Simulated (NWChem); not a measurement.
NMR shielding calculation of CHP (part 1 of 3)

System: CHP (methylidynephosphane), SMILES C#P.
Method: S12h/6-311G, RKS, dispersion own D3(0) (NWChem 7.3.0).

The geometry comes from this level: GFN2-xTB.

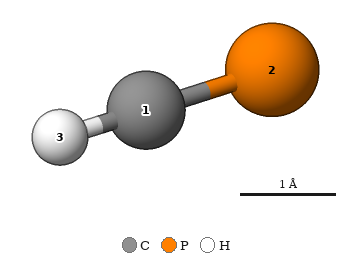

The structure (ball-and-stick view, seen at a tilt; atoms are numbered from 1 in the order of the input).

**Input**
```
start chp
title "methylidynephosphane"
memory total 2200 mb
charge 0

geometry units angstrom noautosym nocenter noautoz
  C       -0.137100       0.059840      -0.066440
  P        1.149220      -0.512680       0.574210
  H       -1.012120       0.452840      -0.507770
end

basis spherical bse
  * library 6-311G
end

dft
  xc s12h
  grid lebedev 99 14 ssf euler
  convergence density 0.001
  vectors input hcore
  mulliken
end

property
  shielding
end

task dft property
```

Run as:
```bash
nwchem chp.nw > chp.out
```

**Output**
```
Northwest Computational Chemistry Package (NWChem) 7.3.0
             --------------------------------------------------------

           Job information
           ---------------

    nwchem branch   = 7.3.0
    use scalapack   = T
    input           = chp.nw
    prefix          = chp.
    data base       = ./chp.db
    status          = startup
    nproc           =        1

           Memory information
           ------------------

    heap     =     72089596 doubles =      550.0 Mbytes
    stack    =     72089601 doubles =      550.0 Mbytes
    global   =    144179200 doubles =     1100.0 Mbytes (distinct from heap & stack)
    total    =    288358397 doubles =     2200.0 Mbytes
    verify   = yes
    hardfail = no

           Directory information
           ---------------------

  0 permanent = .
  0 scratch   = .

                                NWChem Input Module
                                -------------------

                               methylidynephosphane
                               --------------------

 Scaling coordinates for geometry "geometry" by  1.889725989
 (inverse scale =  0.529177249)

                             Geometry "geometry" -> ""
                             -------------------------

 Output coordinates in angstroms (scale by  1.889725989 to convert to a.u.)

  No.       Tag          Charge          X              Y              Z
 ---- ---------------- ---------- -------------- -------------- --------------
    1 C                    6.0000    -0.13710000     0.05984000    -0.06644000
    2 P                   15.0000     1.14922000    -0.51268000     0.57421000
    3 H                    1.0000    -1.01212000     0.45284000    -0.50777000

      Atomic Mass
      -----------

      C                 12.000000
      P                 30.973760
      H                  1.007825

 Effective nuclear repulsion energy (a.u.)      36.8451943063

            Nuclear Dipole moment (a.u.)
            ----------------------------
        X                 Y               Z
 ---------------- ---------------- ----------------
    29.1085454432   -12.9981400618    14.5636268652

            XYZ format geometry
            -------------------
     3
 geometry
 C                    -0.13710000     0.05984000    -0.06644000
 P                     1.14922000    -0.51268000     0.57421000
 H                    -1.01212000     0.45284000    -0.50777000

 ==============================================================================
                                internuclear distances
 ------------------------------------------------------------------------------
       center one      |      center two      | atomic units |  angstroms
 ------------------------------------------------------------------------------
    2 P                |   1 C                |     2.92318  |     1.54688
    3 H                |   1 C                |     1.99532  |     1.05588
 ------------------------------------------------------------------------------
                         number of included internuclear distances:          2
 ==============================================================================

 ==============================================================================
                                 internuclear angles
 ------------------------------------------------------------------------------
        center 1       |       center 2       |       center 3       |  degrees
 ------------------------------------------------------------------------------
    2 P                |   1 C                |   3 H                |   179.70
 ------------------------------------------------------------------------------
                            number of included internuclear angles:          1
 ==============================================================================

 Summary of "ao basis" -> "" (spherical)
 ------------------------------------------------------------------------------
       Tag                 Description            Shells   Functions and Types
 ---------------- ------------------------------  ------  ---------------------
 *                           6-311G                   on all atoms

                              NWChem Property Module
                              ----------------------

                               methylidynephosphane

  itol2e modified to match energy
  convergence criterion.

                                 NWChem DFT Module
                                 -----------------

                               methylidynephosphane

                      Basis "ao basis" -> "ao basis" (spherical)
                      -----
  [basis functions not shown]

 Summary of "ao basis" -> "ao basis" (spherical)
 ------------------------------------------------------------------------------
       Tag                 Description            Shells   Functions and Types
 ---------------- ------------------------------  ------  ---------------------
 C                           6-311G                  7       13   4s3p
 P                           6-311G                 11       21   6s5p
 H                           6-311G                  3        3   3s

 Summary of "ao basis" -> "ao basis" (spherical)
 ------------------------------------------------------------------------------
       Tag                 Description            Shells   Functions and Types
 ---------------- ------------------------------  ------  ---------------------
 C                           6-311G                  7       13   4s3p
 P                           6-311G                 11       21   6s5p
 H                           6-311G                  3        3   3s

  Caching 1-el integrals
  itol2e modified to match energy
  convergence criterion.

            General Information
            -------------------
          SCF calculation type: DFT
          Wavefunction type:  closed shell.
          No. of atoms     :     3
          No. of electrons :    22
           Alpha electrons :    11
            Beta electrons :    11
          Charge           :     0
          Spin multiplicity:     1
          Use of symmetry is: off; symmetry adaption is: off
          Maximum number of iterations:  50
          AO basis - number of functions:    37
                     number of shells:    21
          Convergence on energy requested:  1.00D-07
          Convergence on density requested:  1.00D-03
          Convergence on gradient requested:  5.00D-04

              XC Information
              --------------
                         S12h Method XC Functional
                     Hartree-Fock (Exact) Exchange  0.250
                        Slater Exchange Functional  0.769 local
                S12h(GGA-part) Exchange Functional  0.750 non-local
            Perdew 1991 LDA Correlation Functional  1.000 local
           PerdewBurkeErnz. Correlation Functional  1.000 non-local

             Grid Information
             ----------------
          Grid used for XC integration:  lebedev
          Radial quadrature: Euler-MacLaurin
          Angular quadrature: Lebedev.
          Tag              B.-S. Rad. Rad. Pts. Rad. Cut. Ang. Pts.
          ---              ---------- --------- --------- ---------
          C                   0.70       77           8.0       590
          P                   1.00       75          10.0       590
          H                   0.35       84          10.0       590
          Grid pruning is: on
          Number of quadrature shells:   236
          Spatial weights used:  Stratmann-Scuseria-Frisch

          Convergence Information
          -----------------------
          Convergence aids based upon iterative change in
          total energy or number of iterations.
          Levelshifting, if invoked, occurs when the
          HOMO/LUMO gap drops below (HL_TOL):  1.00D-02
          DIIS, if invoked, will attempt to extrapolate
          using up to (NFOCK): 10 stored Fock matrices.

                    Damping( 0%)  Levelshifting(0.5)       DIIS
                  --------------- ------------------- ---------------
          dE  on:    start            ASAP                start
          dE off:    2 iters         50 iters            50 iters

      Screening Tolerance Information
      -------------------------------
          Density screening/tol_rho:  1.00D-11
          AO Gaussian exp screening on grid/accAOfunc:  16
          CD Gaussian exp screening on grid/accCDfunc:  20
          XC Gaussian exp screening on grid/accXCfunc:  20
          Schwarz screening/accCoul:  1.00D-08

      Dispersion Parameters
      ---------------------

             DFT-D3 Model
          s6 scale factor  :        1.000000000000
          s8 scale factor  :        0.377058160000
          sr6 scale factor :        1.077352220000
          sr8 scale factor :        1.000000000000
              vdW contrib  :       -0.000058092190

      Non-variational initial energy
      ------------------------------

 Total energy =      36.845194
 1-e energy   =       0.000000
 2-e energy   =       0.000000
 HOMO         =     -11.031178
 LUMO         =      -9.995177

   Time after variat. SCF:      0.1

     ---------------------------------------------
      Total Density - Mulliken Population Analysis
     ---------------------------------------------

    Atom       Charge   Shell Charges
 -----------   ------   -------------------------------------------------------
    1 C    6     3.62   1.25  0.78  0.69  0.86  0.45 -0.24 -0.15
    2 P   15    18.40   0.89  1.06  2.08  1.50  0.70  0.04  5.25  3.98  3.45 -0.60  0.05
    3 H    1    -0.02  -0.00  0.00 -0.02
   Time prior to 1st pass:      0.1

 Grid_pts file          = ./chp.gridpts.0
 Record size in doubles =  12289        No. of grid_pts per rec  =   3070
 Max. records in memory =     51        Max. recs in file   = *********

           Memory utilization after 1st SCF pass:
           Heap Space remaining (MW):       37.91            37905940
          Stack Space remaining (MW):       72.09            72089236

   convergence    iter        energy       DeltaE   RMS-Dens  Diis-err    time
 ---------------- ----- ----------------- --------- --------- ---------  ------
 d= 0,ls=0.0,diis     1   -311.9896102117 -3.49D+02  1.66D+00  2.72D+03     0.3
 d= 0,ls=0.0,diis     2   -264.8254164000  4.72D+01  1.65D+00  2.09D+02     0.4
 d= 0,ls=0.0,diis     3   -343.4080692568 -7.86D+01  1.35D-01  1.10D+03     0.5
 d= 0,ls=0.0,diis     4   -350.0477728584 -6.64D+00  2.15D-01  8.12D+02     0.7
 d= 0,ls=0.0,diis     5   -358.6828281357 -8.64D+00  2.39D-01  4.51D+02     0.8
 d= 0,ls=0.0,diis     6   -371.2504440092 -1.26D+01  8.04D-02  1.46D+02     1.0
 d= 0,ls=0.0,diis     7   -374.9804680644 -3.73D+00  5.67D-02  8.05D+01     1.2
 d= 0,ls=0.0,diis     8   -377.9330666778 -2.95D+00  8.89D-02  2.49D+01     1.3
 d= 0,ls=0.0,diis     9   -379.3132714646 -1.38D+00  5.63D-02  4.09D+00     1.4
 d= 0,ls=0.0,diis    10   -379.6056086929 -2.92D-01  2.53D-02  1.95D+00     1.6
 d= 0,ls=0.0,diis    11   -379.9489230546 -3.43D-01  2.57D-03  4.93D-02     1.7
  Resetting Diis
 d= 0,ls=0.0,diis    12   -379.9544044693 -5.48D-03  1.37D-03  5.42D-03     1.9
 d= 0,ls=0.0,diis    13   -379.9552538120 -8.49D-04  4.54D-04  1.05D-04     2.1
 d= 0,ls=0.0,diis    14   -379.9551721636  8.16D-05  3.94D-04  6.61D-04     2.2
 d= 0,ls=0.0,diis    15   -379.9552664686 -9.43D-05  5.94D-05  8.46D-06     2.4
 d= 0,ls=0.0,diis    16   -379.9552676969 -1.23D-06  4.25D-06  4.88D-08     2.7
 d= 0,ls=0.0,diis    17   -379.9552677043 -7.34D-09  5.29D-07  2.40D-10     2.8

         Total DFT energy =     -379.955267704272
      One electron energy =     -596.327413040289
           Coulomb energy =      208.453077397705
    Exchange-Corr. energy =      -28.926068275761
 Nuclear repulsion energy =       36.845194306264

    Dispersion correction =       -0.000058092190

 Numeric. integr. density =       21.999999121325

     Total iterative time =      2.8s

                       DFT Final Molecular Orbital Analysis
                       ------------------------------------

 Vector    1  Occ=2.000000D+00  E=-7.722819D+01
              MO Center=  1.1D+00, -5.1D-01,  5.7D-01, r^2= 4.1D-03
   Bfn.  Coefficient  Atom+Function         Bfn.  Coefficient  Atom+Function
  ----- ------------  ---------------      ----- ------------  ---------------
    15      0.645388  2 P  s                 14      0.419871  2 P  s

 Vector    2  Occ=2.000000D+00  E=-1.028402D+01
              MO Center= -1.4D-01,  6.0D-02, -6.6D-02, r^2= 2.8D-02
   Bfn.  Coefficient  Atom+Function         Bfn.  Coefficient  Atom+Function
  ----- ------------  ---------------      ----- ------------  ---------------
     1      0.564095  1 C  s                  2      0.463381  1 C  s

 Vector    3  Occ=2.000000D+00  E=-6.648723D+00
              MO Center=  1.1D+00, -5.1D-01,  5.7D-01, r^2= 9.0D-02
   Bfn.  Coefficient  Atom+Function         Bfn.  Coefficient  Atom+Function
  ----- ------------  ---------------      ----- ------------  ---------------
    17      0.593757  2 P  s                 16      0.517408  2 P  s
    15     -0.313858  2 P  s                 14     -0.120031  2 P  s
    18      0.049659  2 P  s

 Vector    4  Occ=2.000000D+00  E=-4.765644D+00
              MO Center=  1.1D+00, -5.1D-01,  5.7D-01, r^2= 8.3D-02
   Bfn.  Coefficient  Atom+Function         Bfn.  Coefficient  Atom+Function
  ----- ------------  ---------------      ----- ------------  ---------------
    25      0.500234  2 P  pz                23     -0.380567  2 P  px
    22      0.295986  2 P  pz                24     -0.272904  2 P  py
    20     -0.225184  2 P  px                21     -0.161475  2 P  py
    28      0.036952  2 P  pz                26     -0.028129  2 P  px

 Vector    5  Occ=2.000000D+00  E=-4.765643D+00
              MO Center=  1.1D+00, -5.1D-01,  5.7D-01, r^2= 8.3D-02
   Bfn.  Coefficient  Atom+Function         Bfn.  Coefficient  Atom+Function
  ----- ------------  ---------------      ----- ------------  ---------------
    24      0.573631  2 P  py                25      0.367815  2 P  pz
    21      0.339417  2 P  py                22      0.217635  2 P  pz
    23      0.072122  2 P  px                20      0.042675  2 P  px
    27      0.042381  2 P  py                28      0.027175  2 P  pz

 Vector    6  Occ=2.000000D+00  E=-4.764573D+00
              MO Center=  1.2D+00, -5.1D-01,  5.8D-01, r^2= 8.3D-02
   Bfn.  Coefficient  Atom+Function         Bfn.  Coefficient  Atom+Function
  ----- ------------  ---------------      ----- ------------  ---------------
    23      0.564723  2 P  px                20      0.334516  2 P  px
    25      0.289606  2 P  pz                24     -0.256699  2 P  py
    22      0.171545  2 P  pz                21     -0.152054  2 P  py
    26      0.042496  2 P  px

 Vector    7  Occ=2.000000D+00  E=-7.686097D-01
              MO Center=  3.1D-01, -1.4D-01,  1.6D-01, r^2= 1.0D+00
   Bfn.  Coefficient  Atom+Function         Bfn.  Coefficient  Atom+Function
  ----- ------------  ---------------      ----- ------------  ---------------
     6      0.424877  1 C  s                 18      0.402732  2 P  s
    10      0.264545  1 C  s                 17     -0.238793  2 P  s
     2     -0.155771  1 C  s                 16     -0.125450  2 P  s
    19      0.125464  2 P  s                  1     -0.097193  1 C  s
    36      0.093835  3 H  s                  7      0.087723  1 C  px

 Vector    8  Occ=2.000000D+00  E=-5.750680D-01
              MO Center= -2.9D-01,  1.3D-01, -1.5D-01, r^2= 1.5D+00
   Bfn.  Coefficient  Atom+Function         Bfn.  Coefficient  Atom+Function
  ----- ------------  ---------------      ----- ------------  ---------------
    18      0.331749  2 P  s                  6     -0.234961  1 C  s
     7      0.221241  1 C  px                19      0.207189  2 P  s
    36     -0.200183  3 H  s                 17     -0.195442  2 P  s
    10     -0.186672  1 C  s                 35     -0.178421  3 H  s
     3      0.134156  1 C  px                 9      0.111126  1 C  pz

 Vector    9  Occ=2.000000D+00  E=-3.753843D-01
              MO Center=  1.2D+00, -5.3D-01,  6.0D-01, r^2= 1.9D+00
   Bfn.  Coefficient  Atom+Function         Bfn.  Coefficient  Atom+Function
  ----- ------------  ---------------      ----- ------------  ---------------
    19      0.641457  2 P  s                 18      0.335796  2 P  s
    10     -0.291235  1 C  s                 29      0.238672  2 P  px
    17     -0.212409  2 P  s                  7     -0.187763  1 C  px
     6     -0.157427  1 C  s                 26      0.149632  2 P  px
    11     -0.139323  1 C  px                23     -0.118676  2 P  px
```

Time and hardware: the NWChem run behind this (3 atoms in its input) took 8.1 s of wall time on one thread of AMD EPYC 7B13 (Zen 3). The host was shared with other jobs, which can slow a run.
